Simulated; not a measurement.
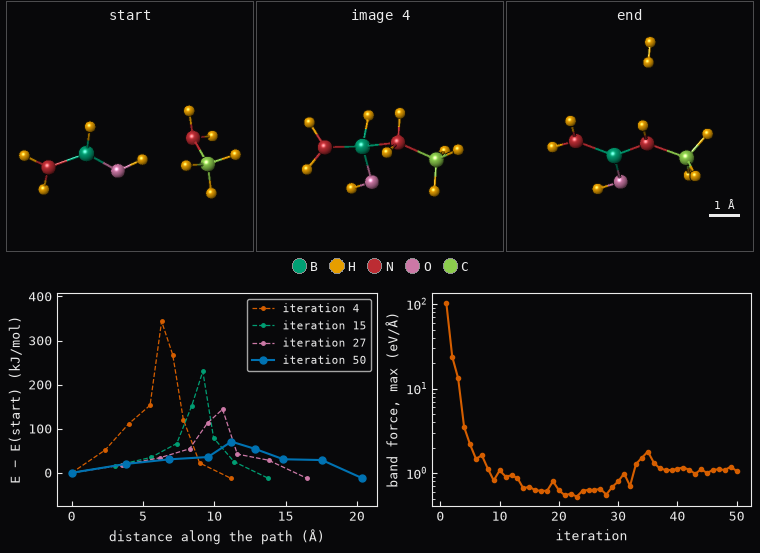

A nudged-elastic-band calculation for CH$_{9}$BN$_{2}$O. Images are numbered from 0 (start) to 8 (end). The plot follows the band through its iterations. Style: ball-and-stick. Shown at a tilt.

Level of theory: RHF/6-31G* in the program. Run with 7 movable images; climbing image; force threshold 0.05 eV/Å; iteration limit 50; starting path through a guess of the saddle point.

Judge this run.

Answer. The result isn't final. The band hadn't converged when the run stopped after 50 iterations. The largest component of the band force went from 100 to 1.1 eV/Å. The barrier read from it is provisional: over the last two iterations the highest image moved from 72.3 kJ/mol to 70.7 kJ/mol. The first iteration put the highest image at 2898.0 kJ/mol. Forward barrier 70.7 kJ/mol, backward barrier 82.8 kJ/mol, with image 4 at the top; the reaction energy is −12.0 kJ/mol.

Limits of the set-up: Hartree-Fock leaves out electron correlation.

Run time: the run behind this (14 atoms in its input) lasted 18 min of wall time on one thread of AMD EPYC 7R43 (Zen 3), with a peak memory of 0.2 GiB. The host was shared, so the time is rough. The program was a development build.
